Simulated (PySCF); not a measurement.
## What a change does: single-point calculation on NH3

System: NH3.
Method of the first run: RKS PBE-D4/def2-TZVPP, density fitting (PySCF 2.14.0).

The geometry comes from this level: PBE0-D4/def2-TZVP. Text and figures count atoms from 1; the logs count them from 0 in places.

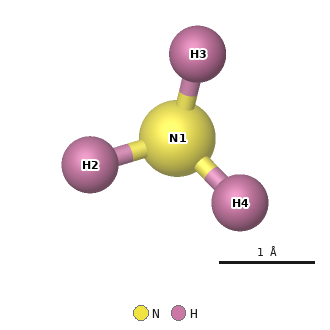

The input geometry (ball-and-stick view, seen on its broad side; atoms are numbered from 1 in the order of the input). Bond lengths as drawn: H–N 1.01 Å.

**Input file, the first run**
```python
import json, numpy as np
from pyscf import gto, scf, dft, mp, cc
EV, BOHR = 27.211386245988, 0.529177210903
mol = gto.M(atom="""
N 0.027301 -0.425909 0.965579
H 0.418644 0.312573 1.537038
H 0.630458 -1.232601 1.068200
H -0.868335 -0.671238 1.369229
""", basis="def2-tzvpp", charge=0, spin=0, max_memory=8670, verbose=0)
def mean_field(mol, dm=None):
    mf = dft.RKS(mol, xc="pbe").density_fit()
    mf.conv_tol = 1e-9; mf.grids.level = 4
    mf.kernel(dm0=dm)
    if not mf.converged: mf = mf.newton().run(mf.mo_coeff, mf.mo_occ)
    assert mf.converged
    return mf
def d4(mol):
    from pyscf.dispersion.dftd4 import DFTD4Dispersion
    real = gto.M(atom=[(mol.atom_pure_symbol(i), mol.atom_coord(i)) for i in range(4)], unit='B', charge=mol.charge, spin=None, basis='def2-svp', verbose=0)
    r = DFTD4Dispersion(real, xc="pbe", atm=True).get_dispersion(grad=True); return r["energy"], r["gradient"]
def energy_and_gradient(mol, dm=None):
    mf = mean_field(mol, dm); e, g = d4(mol)
    return mf, (mf.e_tot + e) * EV, (mf.nuc_grad_method().kernel()[:4] + g) * EV / BOHR
out = {}
mf = mean_field(mol); e = d4(mol)[0]
out.update(energy=(mf.e_tot + e) * EV, converged=True, dispersion=e * EV)
out['s2'] = mf.spin_square()[0]; out['nelec'] = mol.nelec
print(f"Total energy {out['energy']:.6f} eV, <S^2> {out['s2']:.4f}")
json.dump(out, open("out.json", "w"), default=float)
```

Launched with:
```bash
OMP_NUM_THREADS=4 python run.py
```

Hardware: 4 threads of Arm Neoverse V2, 108 GiB of memory available, shared host.

**Output (the first run)**
```
Total energy -1537.747285 eV, <S^2> 0.0000
```

For the second run the input was changed thus:
```diff
-    mf = dft.RKS(mol, xc="pbe").density_fit()
+    mf = dft.RKS(mol, xc="pbe0").density_fit()
-    r = DFTD4Dispersion(real, xc="pbe", atm=True).get_dispersion(grad=True); return r["energy"], r["gradient"]
+    r = DFTD4Dispersion(real, xc="pbe0", atm=True).get_dispersion(grad=True); return r["energy"], r["gradient"]
```

Predict how the results change.

The total energies belong to different models, so their difference says nothing on which is more stable or more accurate. The functional changes from PBE to PBE0.

**Output (the second run)**
```
Total energy -1537.881900 eV, <S^2> 0.0000
```

**The two runs side by side**

| quantity | the first run | the second run |
| --- | --- | --- |
| outcome | converged | converged |
| total energy (hartree) | −56.511170 | −56.516117 |
| basis functions | 73 | 73 |
| wall time (shared host) | 1.4 s | 1.4 s |
